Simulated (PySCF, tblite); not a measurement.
# C3H8O2: protonation, NMR shifts

What do calculations give for the protonation, NMR shifts of C3H8O2 (`COCCO`)?

Computed with tblite 0.8.0 and PySCF 2.14.0 and routines of our own; the level stands in each step. Atoms count from 0.

## (1) The starting structure

13 atoms, charge 0, multiplicity 1; geometry from: start built from the parent or by distance geometry.

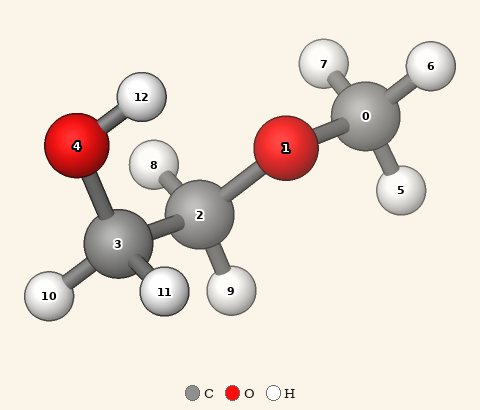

The starting geometry (carbon grey, oxygen red, hydrogen white).

## (2) Relaxing the molecule with GFN2-xTB

What the job is given:

```
{"job": {"kind": "relax", "xc": "GFN2-xTB", "basis": "xTB"}, "charge": 0, "multiplicity": 1}
C      1.899900     0.286100     0.540500
O      0.458100     0.230900     0.649200
C     -0.113600    -0.379100    -0.483400
C     -1.642900    -0.386300    -0.292900
O     -2.131400     0.925800    -0.094800
H      2.297400    -0.712300     0.430500
H      2.288400     0.754500     1.442200
H      2.172600     0.921900    -0.306500
H      0.120300     0.234000    -1.363500
H      0.242400    -1.390800    -0.619300
H     -2.156300    -0.856000    -1.135300
H     -1.904200    -0.968300     0.632300
H     -1.539600     1.340700     0.565400
```

Launch:

```
> OMP_NUM_THREADS=1 python redox_run.py task.json out
```

One launch serves the whole session: the jobs run in the order shown.

Log:

```text
step      E/eV     max force
  0    -506.40286    1.299
  1    -506.46227    0.456
  2    -506.47220    0.360
  3    -506.48119    0.240
  4    -506.48746    0.148
  5    -506.48961    0.149
  6    -506.49102    0.130
  7    -506.49233    0.099
  8    -506.49330    0.079
  9    -506.49376    0.050
 10    -506.49402    0.044
 11    -506.49429    0.047
 12    -506.49455    0.048
 13    -506.49474    0.047
 14    -506.49490    0.039
 15    -506.49506    0.040
 16    -506.49524    0.037
 17    -506.49536    0.028
 18    -506.49542    0.025
 19    -506.49546    0.023
 20    -506.49551    0.023
 21    -506.49556    0.020
 22    -506.49560    0.016
 23    -506.49563    0.015
 24    -506.49565    0.014
 25    -506.49568    0.014
 26    -506.49570    0.013
 27    -506.49571    0.010
```

Relaxation path:

```
step  energy from step 0 (eV)  largest force (eV/Å)
   0                   0.0000                1.2994
   1                  -0.0594                0.4557
   2                  -0.0693                0.3601
   3                  -0.0783                0.2397
   4                  -0.0846                0.1476
   5                  -0.0868                0.1491
   6                  -0.0882                0.1297
   7                  -0.0895                0.0990
   8                  -0.0904                0.0793
   9                  -0.0909                0.0503
  10                  -0.0912                0.0441
  11                  -0.0914                0.0471
  12                  -0.0917                0.0480
  13                  -0.0919                0.0471
  14                  -0.0920                0.0392
  15                  -0.0922                0.0400
  16                  -0.0924                0.0368
  17                  -0.0925                0.0275
  18                  -0.0926                0.0248
  19                  -0.0926                0.0226
  20                  -0.0927                0.0229
  21                  -0.0927                0.0199
  22                  -0.0927                0.0163
  23                  -0.0928                0.0149
  24                  -0.0928                0.0141
  25                  -0.0928                0.0136
  26                  -0.0928                0.0128
  27                  -0.0928                0.0099
```

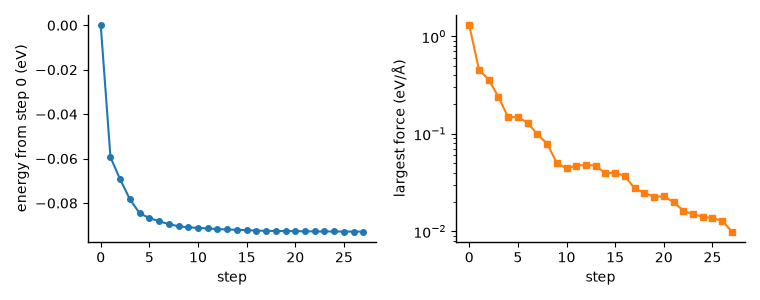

Energy and force, step by step.

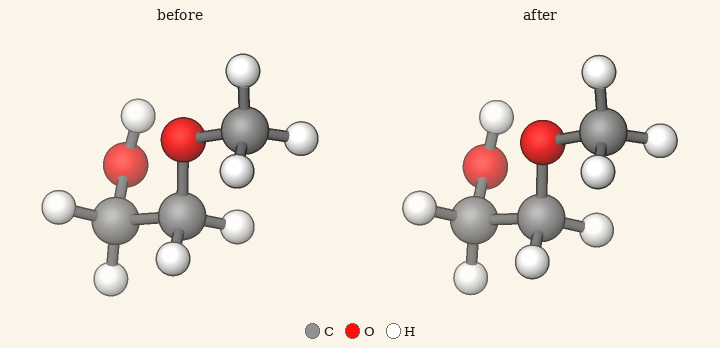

The geometry before (left) and after (right).

Distances of close pairs at the start and the end, largest changes first:

```csv
bond,before (Å),after (Å),change (Å)
C0–O1,1.447,1.403,-0.044
C3–H11,1.124,1.099,-0.025
C2–H9,1.081,1.100,+0.019
C0–H5,1.080,1.097,+0.017
O4–H12,0.979,0.966,-0.013
C2–C3,1.541,1.528,-0.013
C3–O4,1.414,1.402,-0.012
O1–C2,1.408,1.412,+0.005
```

The next job starts from the end point, and lists it.

## (3) Vibrational analysis with GFN2-xTB

What the job is given:

```
{"job": {"kind": "ir", "xc": "GFN2-xTB", "basis": "xTB"}, "charge": 0, "multiplicity": 1}
C      1.880624     0.288483     0.541750
O      0.484641     0.197718     0.645626
C     -0.123552    -0.377023    -0.492184
C     -1.633458    -0.375182    -0.255151
O     -2.130838     0.927560    -0.109968
H      2.335818    -0.703279     0.430689
H      2.231105     0.747960     1.463565
H      2.177563     0.909332    -0.312873
H      0.117098     0.214882    -1.388150
H      0.234887    -1.405838    -0.643312
H     -2.147150    -0.814694    -1.112644
H     -1.850445    -0.973324     0.641127
H     -1.585069     1.364378     0.556070
```

Log:

```text
mode    cm-1     km/mol
  1      88.8      0.95
  2     111.2      8.36
  3     222.8      3.34
  4     253.0      7.17
  5     355.9      7.49
  6     434.1    182.54
  7     523.7      6.99
  8     855.8     15.58
  9     929.1     14.12
 10    1018.1     27.16
 11    1073.5     68.37
 12    1103.6     59.42
 13    1126.8     67.84
 14    1139.0      1.61
 15    1142.6      3.98
 16    1203.4     19.53
 17    1216.8     36.24
 18    1311.8     12.41
 19    1327.0     44.48
 20    1355.4     44.98
 21    1408.5      0.51
 22    1461.4      0.92
 23    1468.6      6.15
 24    1477.2      4.59
 25    1491.4      2.19
 26    2859.9     40.22
 27    2884.3     51.82
 28    2892.6     76.39
 29    2898.5     65.63
 30    2922.0     58.31
 31    2987.7     29.51
 32    3031.5     19.20
 33    3522.9     22.91
ZPE 287.695  H(298)-E 307.251  G(298)-E 209.881 kJ/mol  S 326.58 J/(mol K)
```

Which atoms move in the most intense modes:

```csv
cm⁻¹,km/mol,atoms
434,182.5,"H12 80 %, O4 11 %"
1074,68.4,"C3 27 %, C2 19 %, H10 12 %, H8 10 %"
1104,59.4,"C3 17 %, O1 16 %, O4 12 %, C2 11 %"
1127,67.8,"O1 31 %, C0 17 %, C2 15 %, C3 12 %"
2884,51.8,"H9 41 %, H11 40 %, H8 13 %"
2893,76.4,"H11 46 %, H8 34 %, H9 13 %"
2898,65.6,"H7 54 %, H5 37 %"
2922,58.3,"H5 56 %, H7 39 %"
```

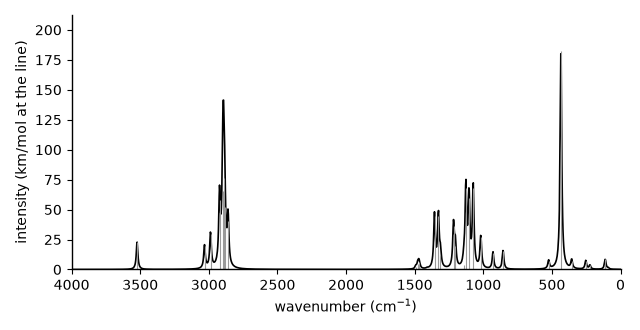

The infrared spectrum from these modes, unscaled. Lines are broadened to a width of 14 cm⁻¹ (Lorentzian).

## (4) Optimising the geometry at PBE0-D3(BJ)/def2-SVP

Settings changed since step 3:

```diff
@@ -1,2 +1,2 @@
-{"job": {"kind": "ir", "xc": "GFN2-xTB", "basis": "xTB"}, "charge": 0, "multiplicity": 1}
+{"job": {"xc": "PBE0", "basis": "def2-SVP", "d3": "d3bj", "grid": 1, "kind": "geom"}, "charge": 0, "multiplicity": 1}
 C      1.880624     0.288483     0.541750
```

Log:

```text
step   0  E = -269.05555121  max force = 0.015706
step   1  E = -269.05666755  max force = 0.004117
step   2  E = -269.05680031  max force = 0.001700
step   3  E = -269.05680717  max force = 0.000893
step   4  E = -269.05680347  max force = 0.000786
step   5  E = -269.05680893  max force = 0.000180
optimisation converged
```

Run time: 37 s. Hardware: 1 thread of Arm Neoverse N1, shared host.

Relaxation path:

```
step  energy from step 0 (eV)  largest force component (eV/Å)
   0                   0.0000                          0.8076
   1                  -0.0304                          0.2117
   2                  -0.0340                          0.0874
   3                  -0.0342                          0.0459
   4                  -0.0341                          0.0404
   5                  -0.0342                          0.0093
```

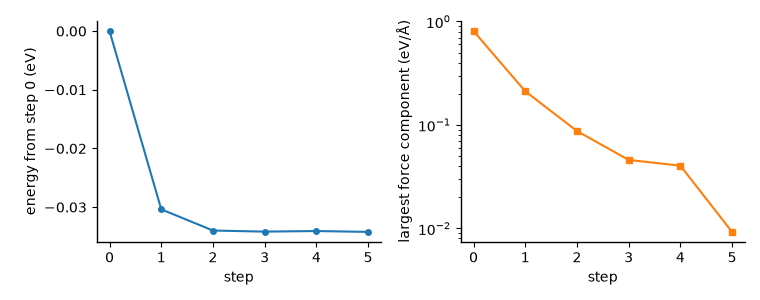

Energy and largest force along the relaxation.

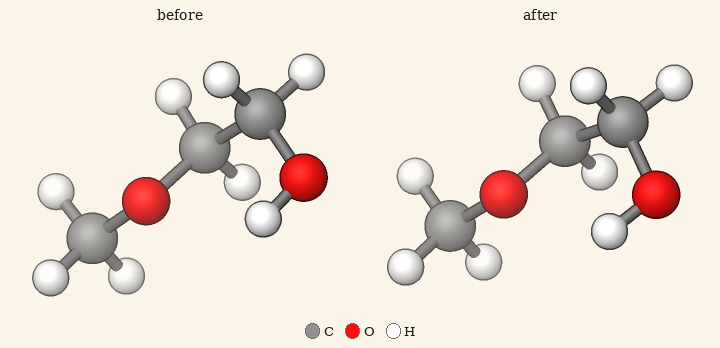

The geometry before (left) and after (right).

Distances of close pairs at the start and the end, largest changes first:

```
  bond  before (Å)  after (Å)  change (Å)
 C2–C3       1.528      1.512      -0.017
 C0–H6       1.088      1.099      +0.011
 C0–H5       1.097      1.108      +0.011
 O1–C2       1.412      1.402      -0.011
 C0–H7       1.097      1.108      +0.011
C3–H11       1.099      1.110      +0.011
 C2–H9       1.100      1.110      +0.010
C3–H10       1.092      1.102      +0.010
```

The final coordinates are the input of the step that follows.

```csv
at the end point,value
point group (found at 0.08 Å tolerance),C1
"rotational constants (GHz, main isotopes)","12.822, 2.855, 2.542"
dipole moment (D),2.39
```

## (5) Harmonic vibrations (C₃H₈O₂): PBE0-D3(BJ)/def2-SVP

What the job is given:

```
{"job": {"xc": "PBE0", "basis": "def2-SVP", "d3": "d3bj", "grid": 2, "kind": "hessian"}, "charge": 0, "multiplicity": 1}
C      1.880148     0.124069     0.476548
O      0.494802     0.122921     0.625148
C     -0.199062    -0.419009    -0.465608
C     -1.668906    -0.178308    -0.206653
O     -1.927800     1.183172    -0.034217
H      2.284810    -0.901619     0.369373
H      2.317906     0.577667     1.376785
H      2.201386     0.710544    -0.406792
H      0.104988     0.088798    -1.404001
H      0.013896    -1.501769    -0.581188
H     -2.260358    -0.537673    -1.063678
H     -1.974012    -0.774021     0.678511
H     -1.258002     1.491738     0.590015
```

Log:

```text
coarse grid: 10392 points
cycle   1  E = -268.9095477362  dE =  5.039e-01  |g| = 7.186e-01  |ddm| = 3.398e+00
cycle   2  E = -268.8188497322  dE =  9.070e-02  |g| = 1.005e+00  |ddm| = 1.523e+00
cycle   3  E = -269.0067085793  dE = -1.879e-01  |g| = 6.103e-02  |ddm| = 9.534e-01
cycle   4  E = -269.0073335478  dE = -6.250e-04  |g| = 2.623e-02  |ddm| = 6.429e-02
cycle   5  E = -269.0074731796  dE = -1.396e-04  |g| = 7.796e-03  |ddm| = 2.652e-02
cycle   6  E = -269.0074831537  dE = -9.974e-06  |g| = 2.299e-03  |ddm| = 7.389e-03
final grid: 99016 points
cycle   7  E = -269.0568009910  dE = -2.044e-05  |g| = 1.023e-02  |ddm| = 2.170e-02
cycle   8  E = -269.0567812439  dE =  1.975e-05  |g| = 1.464e-02  |ddm| = 1.726e-02
cycle   9  E = -269.0568207313  dE = -3.949e-05  |g| = 7.646e-04  |ddm| = 1.056e-02
cycle  10  E = -269.0568208742  dE = -1.428e-07  |g| = 1.124e-04  |ddm| = 9.121e-04
cycle  11  E = -269.0568208764  dE = -2.251e-09  |g| = 5.709e-05  |ddm| = 1.401e-04
cycle  12  E = -269.0568208770  dE = -5.817e-10  |g| = 1.277e-05  |ddm| = 5.375e-05
cycle  13  E = -269.0568208770  dE = -3.160e-11  |g| = 1.064e-06  |ddm| = 1.047e-05
converged SCF energy = -269.0568208770

mode    cm-1
  1      96.1
  2     151.9
  3     231.9
  4     281.1
  5     378.8
  6     481.3
  7     562.3
  8     865.5
  9     933.3
 10    1063.4
 11    1117.3
 12    1156.6
 13    1184.6
 14    1197.9
 15    1239.4
 16    1265.7
 17    1272.6
 18    1380.4
 19    1396.9
 20    1448.6
 21    1458.9
 22    1463.8
 23    1476.7
 24    1484.8
 25    1504.2
 26    2985.3
 27    2996.5
 28    3000.7
 29    3041.8
 30    3062.0
 31    3117.7
 32    3159.1
 33    3837.4
ZPE 300.829  H(298)-E 319.656  G(298)-E 223.828 kJ/mol  S 321.41 J/(mol K)
```

It took 5 min on 1 thread of Arm Neoverse N1, shared host; peak memory 1.6 GiB.

Zero-point energy 300.83 kJ/mol (xTB gave 287.69).

## (6) Single point (C₃H₈O₂): wB97X-D3(BJ)/def2-TZVP

Geometry: PBE0-D3(BJ)/def2-SVP.

Settings changed since step 5:

```diff
@@ -1,2 +1,2 @@
-{"job": {"xc": "PBE0", "basis": "def2-SVP", "d3": "d3bj", "grid": 2, "kind": "hessian"}, "charge": 0, "multiplicity": 1}
+{"job": {"kind": "sp", "xc": "wB97X", "basis": "def2-TZVP", "d3": "d3bj", "grid": 2}, "charge": 0, "multiplicity": 1}
 C      1.880148     0.124069     0.476548
```

Log:

```text
coarse grid: 10392 points
cycle   1  E = -269.6557207361  dE =  6.825e-01  |g| = 7.677e-01  |ddm| = 2.377e+00
cycle   2  E = -269.6550436109  dE =  6.771e-04  |g| = 8.229e-01  |ddm| = 8.735e-01
cycle   3  E = -269.7638751408  dE = -1.088e-01  |g| = 4.354e-02  |ddm| = 4.311e-01
cycle   4  E = -269.7642714108  dE = -3.963e-04  |g| = 1.336e-02  |ddm| = 4.129e-02
cycle   5  E = -269.7643089139  dE = -3.750e-05  |g| = 7.037e-03  |ddm| = 1.725e-02
cycle   6  E = -269.7643178259  dE = -8.912e-06  |g| = 1.436e-03  |ddm| = 5.195e-03
final grid: 99016 points
cycle   7  E = -269.7595188373  dE = -5.391e-05  |g| = 6.585e-03  |ddm| = 3.067e-02
cycle   8  E = -269.7595184941  dE =  3.431e-07  |g| = 6.793e-03  |ddm| = 5.936e-03
cycle   9  E = -269.7595256336  dE = -7.139e-06  |g| = 4.293e-04  |ddm| = 3.176e-03
cycle  10  E = -269.7595256666  dE = -3.305e-08  |g| = 1.867e-04  |ddm| = 4.638e-04
cycle  11  E = -269.7595256748  dE = -8.142e-09  |g| = 3.358e-05  |ddm| = 1.718e-04
converged SCF energy = -269.7595256748
```

Run time: 16 s. Hardware: 1 thread of Arm Neoverse N1, shared host; peak memory 0.66 GiB.

## (7) Geometry optimisation with GFN2-xTB

This step treats C₃H₉O₂+, `C[OH+]CCO`.

What the job is given:

```
{"job": {"kind": "relax", "xc": "GFN2-xTB", "basis": "xTB"}, "charge": 1, "multiplicity": 1}
C      1.896400     0.118000     0.471300
O      0.484100     0.131600     0.602100
C     -0.181600    -0.426600    -0.462400
C     -1.671400    -0.163700    -0.227300
O     -1.931000     1.179300    -0.022900
H      2.273800    -0.903300     0.360600
H      2.318300     0.583500     1.365800
H      2.212800     0.719600    -0.401800
H      0.114000     0.082000    -1.405200
H      0.004500    -1.504400    -0.575900
H     -2.267300    -0.541600    -1.070500
H     -1.982500    -0.780700     0.678400
H     -1.269200     1.494100     0.606600
H      0.331100     0.205400     1.587700
```

Log:

```text
step      E/eV     max force
  0    -506.74983    3.404
  1    -506.98598    1.389
  2    -507.07891    1.026
  3    -507.16118    0.960
  4    -507.21852    0.895
  5    -507.27947    0.725
  6    -507.31888    0.503
  7    -507.34084    0.424
  8    -507.36271    0.414
  9    -507.37524    0.328
 10    -507.38496    0.274
 11    -507.39529    0.281
 12    -507.40478    0.326
 13    -507.41300    0.227
 14    -507.42065    0.217
 15    -507.42805    0.204
 16    -507.43539    0.275
 17    -507.44288    0.239
 18    -507.45081    0.265
 19    -507.45956    0.290
 20    -507.46748    0.239
 21    -507.47351    0.281
 22    -507.47755    0.345
 23    -507.48281    0.236
 24    -507.48776    0.168
 25    -507.49018    0.130
 26    -507.49189    0.118
 27    -507.49309    0.131
 28    -507.49453    0.129
 29    -507.49564    0.114
 30    -507.49656    0.094
 31    -507.49732    0.149
 32    -507.49821    0.089
 33    -507.49950    0.069
 34    -507.50025    0.091
 35    -507.50175    0.202
 36    -507.50340    0.159
 37    -507.50247    0.704
 38    -507.50736    0.129
 39    -507.50944    0.136
 40    -507.49669    1.360
 41    -507.51252    0.110
 42    -507.51412    0.133
 43    -507.48422    1.854
 44    -507.51679    0.163
 45    -507.51886    0.210
 46    -507.49563    1.833
 47    -507.52346    0.258
 48    -507.52668    0.325
 49    -507.50273    1.939
 50    -507.53372    0.376
 51    -507.53818    0.436
 52    -507.51845    1.987
 53    -507.55063    0.448
 54    -507.55748    0.482
 55    -507.54134    2.029
 56    -507.57845    0.366
 57    -507.58783    0.369
 58    -507.58389    1.666
 59    -507.61049    0.210
 60    -507.61794    0.219
 61    -507.62507    0.898
 62    -507.63383    0.192
 63    -507.63805    0.174
 64    -507.64738    0.275
 65    -507.65132    0.149
 66    -507.65529    0.145
 67    -507.65832    0.126
 68    -507.66029    0.165
 69    -507.66167    0.112
 70    -507.66257    0.093
 71    -507.66357    0.098
 72    -507.66416    0.102
 73    -507.66486    0.080
 74    -507.66522    0.055
 75    -507.66559    0.043
 76    -507.66607    0.045
 77    -507.66667    0.053
 78    -507.66725    0.064
 79    -507.66783    0.068
 80    -507.66859    0.065
 81    -507.66981    0.069
 82    -507.67163    0.083
 83    -507.67355    0.109
 84    -507.67491    0.088
 85    -507.67557    0.082
 86    -507.67610    0.065
 87    -507.67691    0.103
 88    -507.67786    0.127
 89    -507.67896    0.098
 90    -507.67988    0.059
 91    -507.68069    0.105
 92    -507.68167    0.121
 93    -507.68291    0.158
 94    -507.68488    0.074
 95    -507.68703    0.140
 96    -507.68908    0.234
 97    -507.69063    0.206
 98    -507.69336    0.130
 99    -507.69521    0.331
100    -507.69979    0.107
101    -507.70200    0.301
102    -507.70575    0.373
103    -507.71055    0.200
104    -507.71423    0.541
105    -507.72329    0.248
106    -507.73366    0.284
107    -507.74485    0.886
108    -507.75702    1.039
109    -507.78425    0.694
110    -507.77646    1.006
111    -507.81898    0.392
112    -507.84067    0.476
113    -507.87438    0.493
114    -507.88519    0.466
115    -507.89862    0.374
116    -507.91088    0.213
117    -507.91499    0.222
118    -507.91720    0.214
119    -507.91795    0.234
120    -507.91887    0.230
121    -507.92043    0.203
122    -507.92297    0.193
123    -507.92624    0.182
124    -507.93062    0.213
125    -507.93618    0.217
126    -507.94236    0.222
127    -507.94982    0.242
128    -507.95662    0.238
129    -507.96688    0.251
130    -507.97272    0.269
131    -507.97696    0.184
132    -507.97972    0.150
133    -507.98249    0.202
134    -507.98567    0.173
135    -507.98737    0.178
136    -507.98953    0.153
137    -507.99159    0.179
138    -507.99429    0.146
139    -507.99706    0.160
140    -507.99936    0.102
141    -507.99831    0.352
142    -508.00075    0.178
143    -508.00137    0.058
144    -508.00176    0.040
145    -508.00207    0.050
146    -508.00229    0.048
147    -508.00250    0.041
148    -508.00266    0.034
149    -508.00287    0.034
150    -508.00313    0.049
151    -508.00346    0.051
152    -508.00377    0.043
153    -508.00401    0.034
154    -508.00421    0.037
155    -508.00440    0.034
156    -508.00458    0.032
157    -508.00476    0.034
158    -508.00496    0.047
159    -508.00525    0.058
160    -508.00572    0.061
161    -508.00643    0.089
162    -508.00756    0.095
163    -508.00909    0.186
164    -508.00844    0.298
165    -508.01165    0.177
166    -508.01230    0.066
167    -508.01296    0.064
168    -508.01359    0.096
169    -508.01382    0.045
170    -508.01408    0.024
171    -508.01417    0.024
172    -508.01424    0.017
173    -508.01430    0.018
174    -508.01433    0.010
```

The steps of the relaxation: (not every step is listed)

```
step  energy from step 0 (eV)  largest force (eV/Å)
   0                   0.0000                3.4036
   1                  -0.2362                1.3891
   2                  -0.3291                1.0261
   3                  -0.4114                0.9604
   4                  -0.4687                0.8947
   5                  -0.5296                0.7246
   6                  -0.5691                0.5029
   7                  -0.5910                0.4236
   8                  -0.6129                0.4137
  24                  -0.7379                0.1677
  40                  -0.7469                1.3603
  56                  -0.8286                0.3655
  72                  -0.9143                0.1022
  88                  -0.9280                0.1266
 104                  -0.9644                0.5410
 120                  -1.1690                0.2298
 136                  -1.2397                0.1527
 152                  -1.2539                0.0435
 168                  -1.2638                0.0957
 169                  -1.2640                0.0449
 170                  -1.2643                0.0243
 171                  -1.2643                0.0235
 172                  -1.2644                0.0173
 173                  -1.2645                0.0182
 174                  -1.2645                0.0097
```

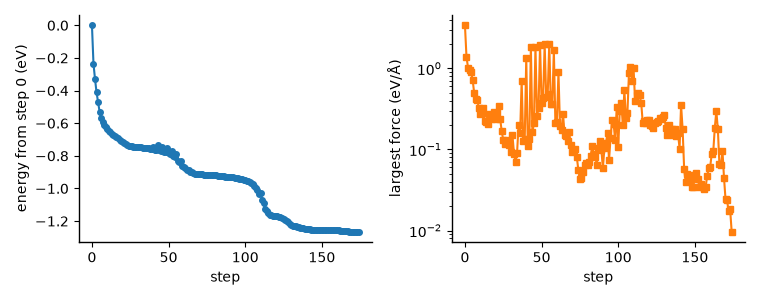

Energy and largest force along the relaxation.

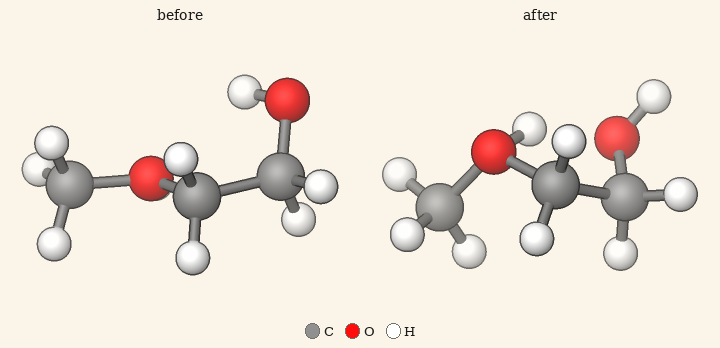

The geometry before (left) and after (right).

Distances of close pairs at the start and the end, largest changes first:

```csv
bond,before (Å),after (Å),change (Å)
O1–C2,1.374,1.447,+0.073
O1–H13,1.000,1.054,+0.054
C3–H11,1.139,1.093,-0.046
C3–O4,1.383,1.420,+0.037
C0–O1,1.418,1.446,+0.027
C2–H8,1.111,1.093,-0.018
C0–H7,1.106,1.089,-0.017
C2–C3,1.531,1.546,+0.015
```

The next job starts from the end point, and lists it.

## (8) Vibrational analysis with GFN2-xTB

What the job is given:

```
{"job": {"kind": "ir", "xc": "GFN2-xTB", "basis": "xTB"}, "charge": 1, "multiplicity": 1}
C      1.773812    -0.119806     0.686128
O      0.823120     0.627288    -0.106088
C     -0.113401    -0.165798    -0.873500
C     -1.358309    -0.322733     0.029329
O     -1.393444     0.840059     0.843704
H      1.284179    -0.813409     1.368614
H      2.357849     0.604004     1.252172
H      2.434421    -0.660607     0.010014
H     -0.338194     0.417915    -1.770165
H      0.325180    -1.119683    -1.160839
H     -2.263244    -0.458032    -0.559570
H     -1.247740    -1.179202     0.699765
H     -2.069520     1.464410     0.553521
H      0.117417     1.078509     0.533411
```

Log:

```text
mode    cm-1     km/mol
  1     123.6      6.87
  2     157.4     14.36
  3     187.6      7.08
  4     309.8     26.40
  5     378.8      2.52
  6     465.9    165.83
  7     588.7      3.64
  8     816.1     13.72
  9     909.0     52.76
 10     966.8     26.90
 11     993.2     30.25
 12    1029.0     77.44
 13    1049.4     74.30
 14    1063.9     74.11
 15    1103.8     65.50
 16    1134.1    150.54
 17    1166.4     83.89
 18    1205.4     50.70
 19    1241.8    120.08
 20    1261.5    175.67
 21    1292.2    166.36
 22    1301.4     10.84
 23    1394.1      9.75
 24    1425.0     26.92
 25    1432.4      4.65
 26    1440.5     34.33
 27    1458.8      8.98
 28    2110.7    905.61
 29    2985.8      3.14
 30    3002.3      0.09
 31    3036.6      2.38
 32    3037.6      1.91
 33    3047.1      1.66
 34    3052.5      0.93
 35    3056.2      2.98
 36    3520.9     83.01
ZPE 315.493  H(298)-E 334.650  G(298)-E 238.407 kJ/mol  S 322.80 J/(mol K)
```

Which atoms move in the most intense modes:

| cm⁻¹ | km/mol | atoms |
| --- | --- | --- |
| 466 | 165.8 | O4 42 %, O1 31 %, H12 14 % |
| 1134 | 150.5 | H9 20 %, H13 16 %, H5 10 %, H10 10 % |
| 1166 | 83.9 | H10 17 % |
| 1242 | 120.1 | H13 31 %, H10 20 %, H12 18 % |
| 1262 | 175.7 | H8 26 %, H12 23 %, H13 16 % |
| 1292 | 166.4 | H13 25 %, H9 24 %, C2 14 %, H8 13 % |
| 2111 | 905.6 | H13 94 % |
| 3521 | 83.0 | H12 94 % |

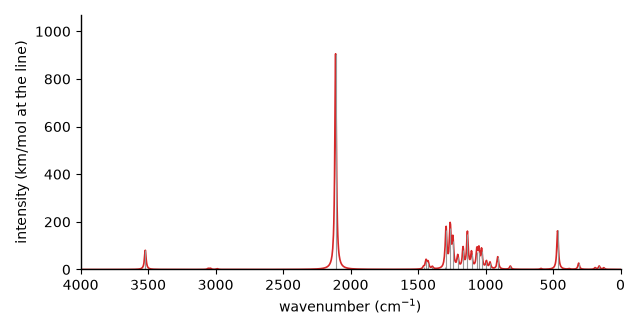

The infrared spectrum from these modes, unscaled. Lines are broadened to a width of 14 cm⁻¹ (Lorentzian).

(Part 1 of 2 ends here.)
